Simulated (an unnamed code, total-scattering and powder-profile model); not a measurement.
# Reading a pair distribution function

The sample is crystalline AlMoCl3F2. G(r) = 4πr[ρ(r) − ρ₀] is calculated in real space: each pair gives a Gaussian of variance (Ui + Uj)(1 − δ₂/r² + Qbroad²r²) and weight bi bj/⟨b⟩², damped by exp(−(Qdamp r)²/2) and cut at Qmax. Settings: X-ray weights (bi = Z), Uiso Mo 0.0056, Cl 0.0058, Al 0.0081, F 0.0076 Å², Qmax 20 Å⁻¹, Qdamp 0.045 Å⁻¹, Qbroad 0.02 Å⁻¹, δ₂ 0 Å², r up to 15.0 Å.

```text
 1.00  -0.70   1.20  -0.84   1.40  -0.98   1.60  -0.98
 1.80  -0.80   2.00  -0.07   2.20  -0.20   2.40   0.33
 2.60   2.02   2.80  -0.55   3.00  -1.05   3.20  -0.07
 3.40  -1.27   3.60  -2.07   3.80  -0.65   4.00  -1.37
 4.20   0.84   4.40   3.96   4.60   3.17   4.80   0.92
 5.00  -2.21   5.20  -2.18   5.40  -2.42   5.60  -0.26
 5.80   5.93   6.00  -0.08   6.20   0.03   6.40  -0.19
 6.60  -0.15   6.80  -1.56   7.00  -1.82   7.20  -2.95
 7.40  -0.78   7.60   2.42   7.80   1.24   8.00  -1.17
 8.20  -1.00   8.40   1.75   8.60   1.36   8.80   4.31
 9.00  -0.31   9.20  -2.19   9.40   0.05   9.60   2.15
 9.80  -1.94  10.00  -1.04  10.20   0.14  10.40  -2.85
10.60  -0.27  10.80   1.95  11.00  -3.26  11.20  -3.76
11.40   1.06  11.60   4.67  11.80   2.16  12.00   1.20
12.20   1.92  12.40   0.49  12.60  -2.89  12.80  -2.38
13.00  -1.50  13.20  -0.07  13.40   0.86  13.60   2.85
13.80   4.17  14.00  -0.78  14.20  -2.73  14.40  -0.12
14.60  -1.64  14.80  -3.02  15.00  -0.97
```
(pairs of r in Å and G in Å⁻²)

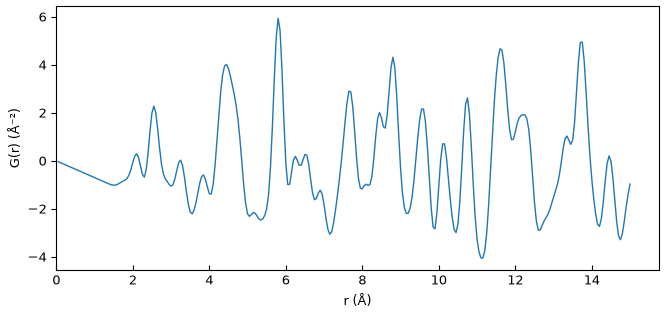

**Question.** Assign the peaks at low r and give the coordination.

| maximum (Å) | G (Å⁻²) | heaviest pairs near it |
| --- | --- | --- |
| 2.10 | 0.3 | Mo–F 2.070 Å, 2 per Mo on average; Cl–Al 2.140 Å, 0.7 per Cl on average |
| 2.55 | 2.3 | Mo–Cl 2.556 Å, 4 per Mo on average |
| 3.24 | 0.0 | Cl–F 3.290 Å, 2.7 per Cl on average; Cl–Cl 3.221 Å, 2.7 per Cl on average |
| 3.84 | -0.6 | Mo–Cl 3.806 Å, 2 per Mo on average; Mo–Al 3.854 Å, 2 per Mo on average |

Weights bi bj/⟨b⟩² an atom pair: Mo–Mo 5.62, Mo–Cl 2.28, Mo–Al 1.74, Mo–F 1.20, Cl–Cl 0.92, Cl–Al 0.70, Cl–F 0.49, Al–Al 0.54, Al–F 0.37, F–F 0.26.

Further pairs under 3.3 Å, not among the heaviest above: Al–F 1.783 Å, 2 per Al; Cl–Al 2.407 Å, 0.7 per Cl; Cl–F 2.785 Å, 1.3 per Cl; Cl–Cl 2.797 Å, 0.7 per Cl; Cl–F 2.996 Å, 1.3 per Cl.

Below the shortest distance G follows −4πρ₀r with ρ₀ = 0.0558 Å⁻³, a slope of -0.701 Å⁻³. The cut at Qmax adds ripples of period 2π/Qmax = 0.31 Å.

The structure:

Space group Immm (no. 71), a = 4.2794 Å, b = 7.6115 Å, c = 7.7073 Å.

| site | atom | x | y | z |
| --- | --- | --- | --- | --- |
| 2a | Mo | 0 | 0 | 0 |
| 2d | Cl | 1/2 | 0 | 1/2 |
| 4h | Cl | 0 | 0.6837 | 1/2 |
| 2c | Al | 0 | 0 | 1/2 |
| 4i | F | 0 | 0 | 0.7314 |

A made-up structure: cell and coordinates come from a PBEsol relaxation of a made-up starting structure.

Measured cost: 43 s on 4 threads of Intel Xeon Platinum 8488C (Sapphire Rapids), shared host (unnamed code, cell relaxation, PBEsol, AlMoCl3F2, 7 atoms, k-mesh 7×7×7, cutoff 420 eV).

[Logs are printed without paths, hosts, clocks, repeated set-up lines and the standing remarks that a program may print on its own settings, such as how far it seeks lower states.]

[A formula made up here can match a known compound.]
